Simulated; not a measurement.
# Y on W(100): change of the work function

Aim: the work function of W(100) at several coverages of Y (hollow site), and the dipole that each adsorbate carries.

Calculated with an electronic-structure code; plane-wave DFT, PBE, built-in PAW, in the first sound run; inputs show where later runs differ.

## 1. Set-up

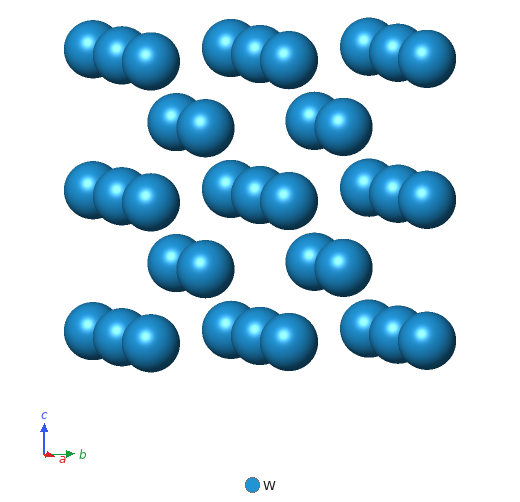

The cell as given, from the side, with the c axis up (tungsten blue). 2×2×1 cells are drawn. Some periodic images of atoms are drawn too.

The cell holds 5 atoms: 5 W. Its edges and angles: a = 3.160 Å, b = 3.160 Å, c = 24.320 Å, α = 90.0°, β = 90.0°, γ = 90.0°. Vacuum lies along c.

As a file:

```cif
data_structure
_symmetry_space_group_name_H-M 'P 1'
_symmetry_Int_Tables_number 1
_cell_length_a 3.1600
_cell_length_b 3.1600
_cell_length_c 24.3200
_cell_angle_alpha 90.000
_cell_angle_beta 90.000
_cell_angle_gamma 90.000
_cell_volume 242.85
loop_
_atom_site_label
_atom_site_type_symbol
_atom_site_fract_x
_atom_site_fract_y
_atom_site_fract_z
_atom_site_occupancy
W1 W 0.00000 0.00000 0.37007 1
W2 W 0.50000 0.50000 0.43503 1
W3 W 0.00000 0.00000 0.50000 1
W4 W 0.50000 0.50000 0.56497 1
W5 W 0.00000 0.00000 0.62993 1
```

## 2. The clean slab

The bare slab comes first, as the zero from which every change is counted. The two lowest layers are held at bulk places and the upper ones relax. The dipole correction removes the false field that a one-sided slab makes across the periodic vacuum, so each face gets a flat vacuum level of its own.

input.yaml

```yaml
crystal:
  lattice:
    - [3.16, 0.0, 0.0]
    - [0.0, 3.16, 0.0]
    - [0.0, 0.0, 24.32]
  atoms:
    - { symbol: W, position: [0.0, 0.0, 0.3700657895] }
    - { symbol: W, position: [0.5, 0.5, 0.4350328947] }
    - { symbol: W, position: [0.0, 0.0, 0.5] }
    - { symbol: W, position: [0.5, 0.5, 0.5649671053] }
    - { symbol: W, position: [0.0, 0.0, 0.6299342105] }
kpoints:
  mp_grid: { grid: [10, 10, 1] }
hamiltonian:
  xc: pbe
scf:
  occupations: { method: fermi_dirac, width: 0.1 }
  convergence: { dr2_threshold: 1.0e-08 }
efield:
  axis: 3
  dipole_correction: true
  ramp_position: 0.97
  ramp_width: 0.06
relax:
  f_tol: 0.02
  max_steps: 60
  constraints: [{ sites: [0, 1] }]
output:
  write_potential: true
  write_density: true
  volumetric_format: npy
```

On the command line:

```sh
> dft run input.yaml --threads 4 --pin off --max-ram 12288MiB --backend cpu --events-out ev --progress --plain --runs-dir out
```

Numbers of over 12 decimals in the logs are rounded to 6 here.

Log:

```text
Engine: dft, x86_64-unknown-linux-gnu
Pseudopotentials: kind: paw
Pseudopotential: W, paw, valence charge 14, recommended cutoff 420 eV (normal), W.paw
Functional definition: PBE
  parameter kappa = 0.804
  parameter beta = 0.066725
  exchange = pbe_x(kappa = kappa, mu = beta*pi^2/3)
  correlation = pbe_c(beta = beta)
Crystal: 5 atoms, lattice volume = 242.850 Å³
Basis set: ecut = 420 eV, 4785 PW (Γ), exchange–correlation on 48×48×360 points (8 copies of the dense FFT grid, shifted against one another)
Bands: 42, of which v1, the nominal top of the filled ones, is band 35 counted from 1 (34 counted from 0)
Symmetry: 8 space group operations
k-points: 21 of 100
Non-local potential: W, projectors of the file, l = 0: 3, l = 1: 2, l = 2: 2, l = 3: 1
PAW form: soft (Blöchl's): semilocal exchange-correlation on the pseudo side does not see the compensation charge
PAW one-centre angular grid: W, 590 points (default); XC on 64 Gauss nodes
Initial density: superposition of atomic densities (neutral atoms: chi_scale 0, normalization atom), corrected by the library's trained network
Initial wavefunctions: pseudopotential atomic-orbital guess
Functional: x = pbe(κ = 0.804, μ = 0.219515), c = pbe(β = 0.066725)
SCF iter   1: F=—  HF=-51918.943700 eV  |F-HF|=—  |Δ(HF+E_count)|=         —  Δρ=5.77e-3  dr2=2.38e-1  ethr=1.77e-3  p=0.000 e·Å  D=1.75e-13 V/Å  ΔV_dip=-0.00 eV  dr2_dipole=4.79e-8  V_vac-E_F(+/−)=4.36/4.36 eV  ⟨swp⟩=8.6  Hψ=4224  notcnv=0
efield: sawtooth ramp at fractional position 0.9700 (set: `efield.ramp_position`, or a place that a band, a saddle search or an elastic batch's reference lends), width 0.0600; the density the first Hamiltonian is built on has a dipole p = 0.000 e·Å; the dipole correction subtracts the counter field D = 1.75e-13 V/Å, which shifts the + side's vacuum level by -0.00 eV against the − side's; the planar-averaged density in the ramp window peaks in size at 1.3e-5 e/Å³
preconditioner: auto → LDOS  [metal: Δε(μ)=0.051 eV  Ē_g=4.216 eV  σ=0.100 eV  W_gap=0.13  n_scr=44 (ndim 8)  ℏωp=13.1 eV  f_vac=0.578  D(μ)=6.66/eV (n_scr^D=44)  β→1.0]
SCF iter   2: F=—  HF=-51918.927674 eV  |F-HF|=—  |Δ(HF+E_count)|=   1.60e-2  Δρ=4.23e-3  dr2=9.92e-2  ethr=3.40e-4  p=-0.000 e·Å  D=-4.49e-6 V/Å  ΔV_dip=0.00 eV  dr2_dipole=1.54e-7  V_vac-E_F(+/−)=4.27/4.27 eV  ⟨swp⟩=2.3  Hψ=1521  notcnv=0
SCF iter   3: F=—  HF=-51918.917963 eV  |F-HF|=—  |Δ(HF+E_count)|=   9.71e-3  Δρ=1.05e-3  dr2=7.66e-3  ethr=1.42e-4  p=-0.000 e·Å  D=-1.75e-6 V/Å  ΔV_dip=0.00 eV  dr2_dipole=1.28e-8  V_vac-E_F(+/−)=4.27/4.27 eV  ⟨swp⟩=2.0  Hψ=1340  notcnv=0
SCF iter   4: F=—  HF=-51918.918182 eV  |F-HF|=—  |Δ(HF+E_count)|=   2.19e-4  Δρ=3.29e-4  dr2=3.65e-4  ethr=1.09e-5  p=-0.000 e·Å  D=-2.36e-8 V/Å  ΔV_dip=0.00 eV  dr2_dipole=4.33e-10  V_vac-E_F(+/−)=4.25/4.25 eV  ⟨swp⟩=2.4  Hψ=1204  notcnv=0
SCF iter   5: F=—  HF=-51918.918259 eV  |F-HF|=—  |Δ(HF+E_count)|=   7.66e-5  Δρ=1.30e-4  dr2=2.94e-5  ethr=5.22e-7  p=-0.000 e·Å  D=-2.79e-7 V/Å  ΔV_dip=0.00 eV  dr2_dipole=3.49e-10  V_vac-E_F(+/−)=4.24/4.24 eV  ⟨swp⟩=3.0  Hψ=1372  notcnv=0
SCF iter   6: F=—  HF=-51918.918299 eV  |F-HF|=—  |Δ(HF+E_count)|=   4.06e-5  Δρ=4.90e-5  dr2=6.88e-6  ethr=4.21e-8  p=-0.000 e·Å  D=-6.25e-9 V/Å  ΔV_dip=0.00 eV  dr2_dipole=5.57e-12  V_vac-E_F(+/−)=4.24/4.24 eV  ⟨swp⟩=2.8  Hψ=1605  notcnv=0
SCF iter   7: F=—  HF=-51918.918591 eV  |F-HF|=—  |Δ(HF+E_count)|=   2.92e-4  Δρ=1.24e-5  dr2=3.01e-7  ethr=9.83e-9  p=0.000 e·Å  D=6.77e-8 V/Å  ΔV_dip=-0.00 eV  dr2_dipole=7.20e-12  V_vac-E_F(+/−)=4.24/4.24 eV  ⟨swp⟩=2.6  Hψ=1584  notcnv=0
SCF iter   8: F=—  HF=-51918.918592 eV  |F-HF|=—  |Δ(HF+E_count)|=   1.14e-6  Δρ=3.04e-6  dr2=3.21e-8  ethr=4.30e-10  p=0.000 e·Å  D=5.26e-8 V/Å  ΔV_dip=-0.00 eV  dr2_dipole=8.07e-14  V_vac-E_F(+/−)=4.24/4.24 eV  ⟨swp⟩=3.0  Hψ=1722  notcnv=0
SCF iter   9: F=-51918.918592 eV  HF=-51918.918592 eV  |F-HF|=9.33e-9  |Δ(HF+E_count)|=   8.30e-8  Δρ=9.99e-7  dr2=7.32e-9  ethr=1.43e-11  p=0.000 e·Å  D=1.30e-8 V/Å  ΔV_dip=-0.00 eV  dr2_dipole=3.34e-12  V_vac-E_F(+/−)=4.24/4.24 eV  ⟨swp⟩=11.2  Hψ=6736  notcnv=0
SCF 1 converged in 9 iterations: F = -51918.918592 eV  dr2 = 7.32e-9
  greatest PAW one-centre occupation: 1.000 electrons in one spin orbital (limit 2), on the W atom at site 4 (counted from 0), in its partial waves of l = 0
relax step   1: F+E_penalty+E_count = -51918.91859229 eV  Δ(F+E_penalty+E_count) = +0.000e0 eV  max|allowed force component| = 1.639e0 eV/Å  Δτ_max = 0.0000 Å  (9 SCF iters, accepted)
Initial density: handed on by an earlier stage of this run
Initial wavefunctions: those handed on with the density
SCF iter   1: F=—  HF=-51918.879995 eV  |F-HF|=—  |Δ(HF+E_count)|=         —  Δρ=1.51e-2  dr2=5.56e0  ethr=3.10e-3  p=-0.000 e·Å  D=-1.12e-7 V/Å  ΔV_dip=0.00 eV  dr2_dipole=1.66e0  V_vac-E_F(+/−)=4.29/4.29 eV  ⟨swp⟩=6.5  Hψ=2745  notcnv=0
efield: sawtooth ramp at fractional position 0.9700 (set: `efield.ramp_position`, or a place that a band, a saddle search or an elastic batch's reference lends), width 0.0600; the density the first Hamiltonian is built on has a dipole p = -0.000 e·Å; the dipole correction subtracts the counter field D = -1.12e-7 V/Å, which shifts the + side's vacuum level by +0.00 eV against the − side's; the planar-averaged density in the ramp window peaks in size at 1.6e-6 e/Å³
preconditioner: auto → LDOS  [metal: Δε(μ)=0.005 eV  Ē_g=4.376 eV  σ=0.100 eV  W_gap=0.01  n_scr=44 (ndim 8)  ℏωp=13.1 eV  f_vac=0.587  D(μ)=5.22/eV (n_scr^D=14)  β→1.0]
SCF iter   2: F=—  HF=-51918.741161 eV  |F-HF|=—  |Δ(HF+E_count)|=   1.39e-1  Δρ=5.15e-3  dr2=4.53e-1  ethr=3.10e-3  p=0.010 e·Å  D=7.19e-3 V/Å  ΔV_dip=-0.17 eV  dr2_dipole=4.88e-2  V_vac-E_F(+/−)=4.03/4.20 eV  ⟨swp⟩=2.5  Hψ=1370  notcnv=0
SCF iter   3: F=—  HF=-51918.718250 eV  |F-HF|=—  |Δ(HF+E_count)|=   2.29e-2  Δρ=2.20e-3  dr2=7.77e-2  ethr=6.46e-4  p=0.001 e·Å  D=8.05e-4 V/Å  ΔV_dip=-0.02 eV  dr2_dipole=3.64e-3  V_vac-E_F(+/−)=4.21/4.23 eV  ⟨swp⟩=2.6  Hψ=1355  notcnv=0
SCF iter   4: F=—  HF=-51918.711393 eV  |F-HF|=—  |Δ(HF+E_count)|=   6.86e-3  Δρ=4.65e-4  dr2=2.81e-3  ethr=1.11e-4  p=0.004 e·Å  D=2.81e-3 V/Å  ΔV_dip=-0.07 eV  dr2_dipole=7.59e-4  V_vac-E_F(+/−)=4.16/4.23 eV  ⟨swp⟩=2.4  Hψ=1325  notcnv=0
SCF iter   5: F=—  HF=-51918.711072 eV  |F-HF|=—  |Δ(HF+E_count)|=   3.21e-4  Δρ=1.40e-4  dr2=1.27e-4  ethr=4.02e-6  p=0.004 e·Å  D=2.99e-3 V/Å  ΔV_dip=-0.07 eV  dr2_dipole=1.78e-6  V_vac-E_F(+/−)=4.16/4.23 eV  ⟨swp⟩=2.5  Hψ=1445  notcnv=0
[...]
SCF iter   5: F=—  HF=-51919.038298 eV  |F-HF|=—  |Δ(HF+E_count)|=   1.15e-4  Δρ=1.03e-4  dr2=4.71e-5  ethr=3.83e-6  p=0.006 e·Å  D=4.72e-3 V/Å  ΔV_dip=-0.11 eV  dr2_dipole=1.69e-6  V_vac-E_F(+/−)=4.14/4.25 eV  ⟨swp⟩=2.1  Hψ=1332  notcnv=0
SCF iter   6: F=—  HF=-51919.038302 eV  |F-HF|=—  |Δ(HF+E_count)|=   4.62e-6  Δρ=3.72e-5  dr2=7.12e-6  ethr=6.73e-8  p=0.006 e·Å  D=4.64e-3 V/Å  ΔV_dip=-0.11 eV  dr2_dipole=2.83e-7  V_vac-E_F(+/−)=4.14/4.25 eV  ⟨swp⟩=2.9  Hψ=1694  notcnv=0
SCF iter   7: F=—  HF=-51919.038588 eV  |F-HF|=—  |Δ(HF+E_count)|=   2.86e-4  Δρ=1.66e-5  dr2=1.81e-6  ethr=1.02e-8  p=0.006 e·Å  D=4.57e-3 V/Å  ΔV_dip=-0.11 eV  dr2_dipole=1.38e-7  V_vac-E_F(+/−)=4.14/4.25 eV  ⟨swp⟩=2.2  Hψ=1214  notcnv=0
SCF iter   8: F=—  HF=-51919.038589 eV  |F-HF|=—  |Δ(HF+E_count)|=   2.16e-7  Δρ=4.09e-6  dr2=4.58e-8  ethr=2.59e-9  p=0.006 e·Å  D=4.55e-3 V/Å  ΔV_dip=-0.11 eV  dr2_dipole=3.81e-10  V_vac-E_F(+/−)=4.14/4.25 eV  ⟨swp⟩=2.0  Hψ=1163  notcnv=0
SCF iter   9: F=—  HF=-51919.038589 eV  |F-HF|=—  |Δ(HF+E_count)|=   8.71e-8  Δρ=1.79e-6  dr2=1.89e-8  ethr=1.43e-11  p=0.006 e·Å  D=4.55e-3 V/Å  ΔV_dip=-0.11 eV  dr2_dipole=9.88e-10  V_vac-E_F(+/−)=4.14/4.25 eV  ⟨swp⟩=12.2  Hψ=7263  notcnv=0
SCF iter  10: F=-51919.038589 eV  HF=-51919.038589 eV  |F-HF|=4.21e-9  |Δ(HF+E_count)|=   1.30e-8  Δρ=6.00e-7  dr2=1.70e-9  ethr=1.43e-11  p=0.006 e·Å  D=4.55e-3 V/Å  ΔV_dip=-0.11 eV  dr2_dipole=1.01e-10  V_vac-E_F(+/−)=4.14/4.25 eV  ⟨swp⟩=10.8  Hψ=6274  notcnv=0
SCF 3 converged in 10 iterations: F = -51919.038589 eV  dr2 = 1.70e-9
  greatest PAW one-centre occupation: 1.000 electrons in one spin orbital (limit 2), on the W atom at site 0 (counted from 0), in its partial waves of l = 0
relax step   3: F+E_penalty+E_count = -51919.03858875 eV  Δ(F+E_penalty+E_count) = -1.200e-1 eV  max|allowed force component| = 1.109e-1 eV/Å  Δτ_max = 0.0949 Å  (10 SCF iters, accepted)
SCF iter   1: F=—  HF=-51919.039367 eV  |F-HF|=—  |Δ(HF+E_count)|=         —  Δρ=7.19e-4  dr2=1.77e-2  ethr=2.06e-4  p=0.006 e·Å  D=4.55e-3 V/Å  ΔV_dip=-0.11 eV  dr2_dipole=6.02e-3  V_vac-E_F(+/−)=4.13/4.25 eV  ⟨swp⟩=1.9  Hψ=1348  notcnv=0
efield: sawtooth ramp at fractional position 0.9700 (set: `efield.ramp_position`, or a place that a band, a saddle search or an elastic batch's reference lends), width 0.0600; the density the first Hamiltonian is built on has a dipole p = 0.006 e·Å; the dipole correction subtracts the counter field D = 4.55e-3 V/Å, which shifts the + side's vacuum level by -0.11 eV against the − side's; the planar-averaged density in the ramp window peaks in size at 2.0e-6 e/Å³
preconditioner: auto → LDOS  [metal: Δε(μ)=0.027 eV  Ē_g=4.265 eV  σ=0.100 eV  W_gap=0.07  n_scr=44 (ndim 8)  ℏωp=13.1 eV  f_vac=0.582  D(μ)=6.19/eV (n_scr^D=44)  β→1.0]
SCF iter   2: F=—  HF=-51919.039127 eV  |F-HF|=—  |Δ(HF+E_count)|=   2.40e-4  Δρ=1.91e-4  dr2=2.85e-4  ethr=2.53e-5  p=0.006 e·Å  D=4.61e-3 V/Å  ΔV_dip=-0.11 eV  dr2_dipole=1.17e-5  V_vac-E_F(+/−)=4.14/4.25 eV  ⟨swp⟩=1.2  Hψ=1060  notcnv=0
SCF iter   3: F=—  HF=-51919.039082 eV  |F-HF|=—  |Δ(HF+E_count)|=   4.43e-5  Δρ=1.47e-4  dr2=2.39e-4  ethr=4.07e-7  p=0.006 e·Å  D=4.64e-3 V/Å  ΔV_dip=-0.11 eV  dr2_dipole=1.45e-6  V_vac-E_F(+/−)=4.14/4.25 eV  ⟨swp⟩=3.4  Hψ=1818  notcnv=0
SCF iter   4: F=—  HF=-51919.039064 eV  |F-HF|=—  |Δ(HF+E_count)|=   1.84e-5  Δρ=1.73e-5  dr2=1.82e-6  ethr=3.42e-7  p=0.006 e·Å  D=4.58e-3 V/Å  ΔV_dip=-0.11 eV  dr2_dipole=6.73e-8  V_vac-E_F(+/−)=4.14/4.25 eV  ⟨swp⟩=2.0  Hψ=1140  notcnv=0
SCF iter   5: F=—  HF=-51919.039341 eV  |F-HF|=—  |Δ(HF+E_count)|=   2.77e-4  Δρ=5.75e-6  dr2=1.23e-7  ethr=2.59e-9  p=0.006 e·Å  D=4.55e-3 V/Å  ΔV_dip=-0.11 eV  dr2_dipole=8.24e-9  V_vac-E_F(+/−)=4.14/4.25 eV  ⟨swp⟩=3.0  Hψ=1642  notcnv=0
SCF iter   6: F=—  HF=-51919.039341 eV  |F-HF|=—  |Δ(HF+E_count)|=   2.08e-7  Δρ=2.11e-6  dr2=5.19e-8  ethr=1.43e-11  p=0.006 e·Å  D=4.52e-3 V/Å  ΔV_dip=-0.11 eV  dr2_dipole=1.64e-8  V_vac-E_F(+/−)=4.14/4.25 eV  ⟨swp⟩=12.2  Hψ=7432  notcnv=0
SCF iter   7: F=-51919.039341 eV  HF=-51919.039341 eV  |F-HF|=8.97e-9  |Δ(HF+E_count)|=   6.31e-9  Δρ=8.71e-7  dr2=3.27e-9  ethr=1.43e-11  p=0.006 e·Å  D=4.51e-3 V/Å  ΔV_dip=-0.11 eV  dr2_dipole=1.75e-10  V_vac-E_F(+/−)=4.14/4.25 eV  ⟨swp⟩=9.3  Hψ=6767  notcnv=0
SCF 4 converged in 7 iterations: F = -51919.039341 eV  dr2 = 3.27e-9
relax step   4: F+E_penalty+E_count = -51919.03934085 eV  Δ(F+E_penalty+E_count) = -7.521e-4 eV  max|allowed force component| = 1.137e-2 eV/Å  Δτ_max = 0.0081 Å  (7 SCF iters, accepted)
NSCF: frozen V_eff on 21 k-points
the band table was solved once a step of the walk had ended and its energy, with any forces and stress, was formed, with the checks that follow a solve (4289 applications of the Hamiltonian). They found nothing against the state; the energy, forces and stress were not computed again (output.eigenvalues in the input reference)
WARN: The output density's exchange-correlation potential varies sharply where the density is thin. Do not read a vacuum level from v_tot or v_xc, or from such a field of the output density. On a cell that repeats whose density bears no net charge and no dipole along the vacuum's axis use v_es (v_loc + v_h of the components); under efield.dipole_correction with no amplitude use v_es + v_field, which holds any externa [...]
SCF converged after 7 iterations
Free energy (F): -51919.039341 eV
Harris-Foulkes:  -51919.039341 eV  (|F-HF|=8.97e-9)
Internal energy: -51918.842746 eV  (E = F + TS)
E sigma→0 (E₀):  -51918.941043 eV
Entropy (-TS):   -0.196595 eV (-39.319 meV/atom)
Fermi energy:    4.620243 eV
Dipole field:    D = 0.004493 V/Å  (p = 0.006030 e·Å, saw-weighted, corrected)
Work function:   Φ+ = 4.1402 eV   Φ− = 4.2494 eV
Levels:          The Fermi level and band energies are counted from a zero that moves with the ramp; work functions are not
--- Per-component energies (eV) ---
  E_band       = -1645.525444
  E_kinetic    = 2239.554233
  E_local      = -86120.570991  (includes V_loc(G=0)·N_el)
  E_nonlocal   = 8.038723
  E_hartree    = 42018.601512
  E_xc         = -1327.547464
  E_vxc        = -1184.523890  (∫ρ·V_xc dr)
  E_paw        = -42812.973405  (= ΣΔE_a)
  E_vpaw       = -625.236123  (= ΣTr[D̂ρ^β])
  E_aug_tail   = -0.000292  (compensation charges beyond the density's cutoff)
  E_efield     = 0.000014  (sawtooth field / dipole correction)
  E_vefield    = 0.002352  (∫n·V_field dr)
  E_ewald      = 34076.054925
  E_smearing   = -0.196595  (= −TS)
  E_closure    = -0.000000  (closes the sum)
  Σ components = -51919.039341   (vs F -51919.039341, Δ=0.00e0)
--- Forces (eV/Å), atoms counted from 1 ---
  atom   1  W      0.00000000    -0.00000000     1.20959444
  atom   2  W     -0.00000000    -0.00000000    -1.22296269
  atom   3  W      0.00000000     0.00000000     0.00014562
  atom   4  W      0.00000000    -0.00000000     0.01137147
  atom   5  W      0.00000000    -0.00000000     0.00182171
  max |Σ_I F_I| component: 2.95e-5 eV/Å
--- Band table (eV; the first three rows and the last of 21) ---
  k-point 0: bands = [... 31 lower, 3.9705, 3.9705, 4.2691, 4.4037, 4.5664, 4.7148, 4.7280, 4.7280, ... 3 higher]
  k-point 1: bands = [... 31 lower, 3.9594, 4.0699, 4.0781, 4.2619, 4.4865, 4.7449, 5.3699, 5.3799, ... 3 higher]
  k-point 2: bands = [... 31 lower, 3.7211, 3.7457, 3.8845, 3.9815, 5.0012, 5.2755, 5.4385, 5.6903, ... 3 higher]
  k-point 20: bands = [... 31 lower, 3.6825, 3.6825, 6.3997, 6.3997, 6.4530, 6.5928, 7.0133, 7.0133, ... 3 higher]
--- Relaxed structure (4 steps of the walk, 3 accepted, 0 SCFs on fresh bases) ---
  F+E_penalty+E_count = -51919.03934085 eV   max|allowed force component| = 1.137e-2 eV/Å
  atoms:
    - { symbol: W, position: [0.0, 0.0, 0.3700657895] }
    - { symbol: W, position: [0.500000, 0.500000, 0.435033] }
    - { symbol: W, position: [-1.88175213188497e-19, 0, 0.499874] }
    - { symbol: W, position: [0.500000, 0.500000, 0.567443] }
    - { symbol: W, position: [-5.78632875320741e-18, 0, 0.626065] }
```

It took 25 s on 4 threads of Intel Xeon Platinum 8259CL at 2.50GHz (Skylake/Cascade Lake), shared host; peak memory 0.69 GiB.

The steps of the relaxation:

| step | energy less that of the first step (eV) | largest force component (eV/Å) |
| --- | --- | --- |
| 1 | 0.0000 | 1.6387 |
| 2 | 0.2072 | 2.8808 |
| 3 | -0.1200 | 0.1109 |
| 4 | -0.1207 | 0.0114 |

Relaxation step 2 was tried and not accepted.

Forces are held to the 8 operations that the run works with; a distortion that breaks them can't arise in this run.

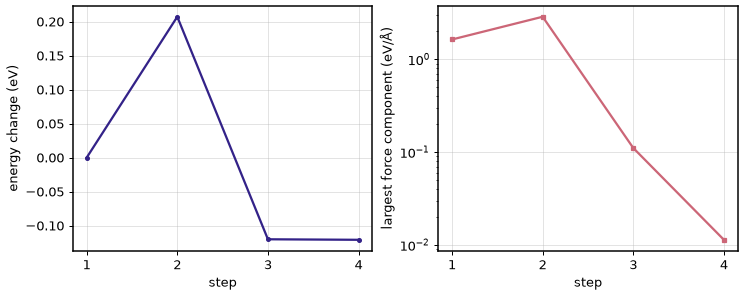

Energy and largest force along the relaxation.

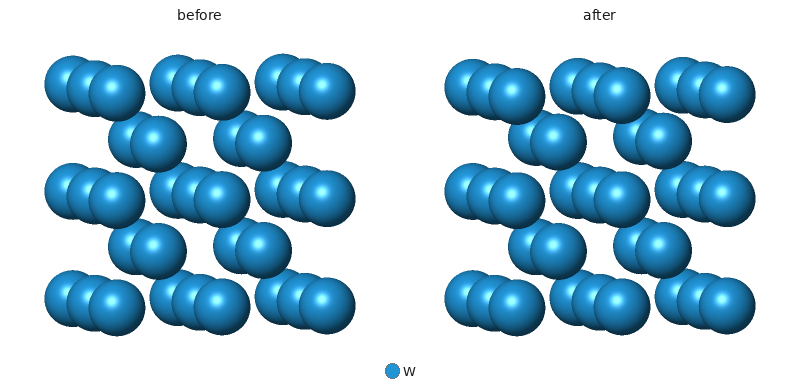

Before and after, at one scale.

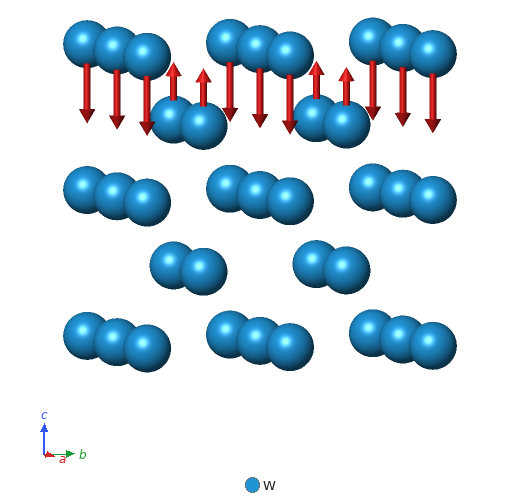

Displacements in the relaxation, exaggerated; the longest in the cell stands for 0.09 Å. 2×2×1 cells are drawn. Some periodic images of atoms are drawn too.

The atoms that moved most (Å):

| atom | dx | dy | dz | length |
| --- | --- | --- | --- | --- |
| W5 | 0.000 | 0.000 | -0.094 | 0.094 |
| W4 | 0.000 | 0.000 | 0.060 | 0.060 |

The relaxed structure:

```xyz
5
Lattice="3.1600 0.0000 0.0000 0.0000 3.1600 0.0000 0.0000 0.0000 24.3200" Properties=species:S:1:pos:R:3
W     0.0000    0.0000    9.0000
W     1.5800    1.5800   10.5800
W     0.0000    0.0000   12.1569
W     1.5800    1.5800   13.8002
W     0.0000    0.0000   15.2259
```

Numbers from this step:

```yaml
energy_at_zero_smearing: -51918.9410 eV
work_function_upper_face: 4.140 eV
work_function_lower_face: 4.249 eV
dipole_along_the_normal: 0.006030 e·Å
step_between_the_vacuum_levels: -0.1093 eV
```

Running mean over 1.58 Å of the planar mean; the ramp of the sawtooth is left out. Table of electron's electrostatic potential energy less the Fermi level by z:

| z (Å) | electron's electrostatic potential energy less the Fermi level (eV) |
| --- | --- |
| 3 | 4.25 |
| 4 | 4.25 |
| 5 | 4.24 |
| 6 | 4.16 |
| 7 | 3.41 |
| 8 | -2.57 |
| 9 | -11.3 |
| 10 | -12.3 |
| 11 | -12.7 |
| 12 | -12.6 |
| 13 | -12.0 |
| 14 | -13.4 |
| 15 | -13.0 |
| 16 | -5.09 |
| 17 | 2.80 |
| 18 | 3.99 |
| 19 | 4.12 |
| 20 | 4.14 |
| 21 | 4.14 |

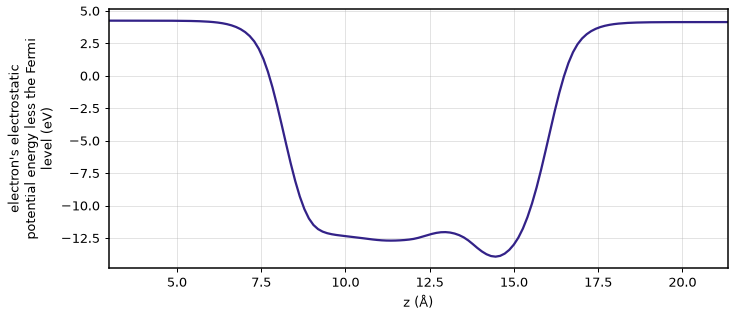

Electron's electrostatic potential energy less the Fermi level against z.

The relaxation took 4 steps and lowered the energy by 0.12 eV; the largest force on the free atoms ends at 0.011 eV/Å.

The work function of the upper face is 4.14 eV.

[end of part 1 of 6]

[Logs are printed without paths, hosts, clocks, repeated set-up lines and the standing remarks that a program may print on its own settings, such as how far it seeks lower states.]

[Hosts, paths, dates, database ids (printed as entryN), source tags and the programs' standing remarks are cut or masked in the printed files.]

[Maps of the electrostatic potential energy from the program leave out the sawtooth potential of an applied field or a dipole correction, so their vacuum need not be flat; planar profiles and work functions include it.]
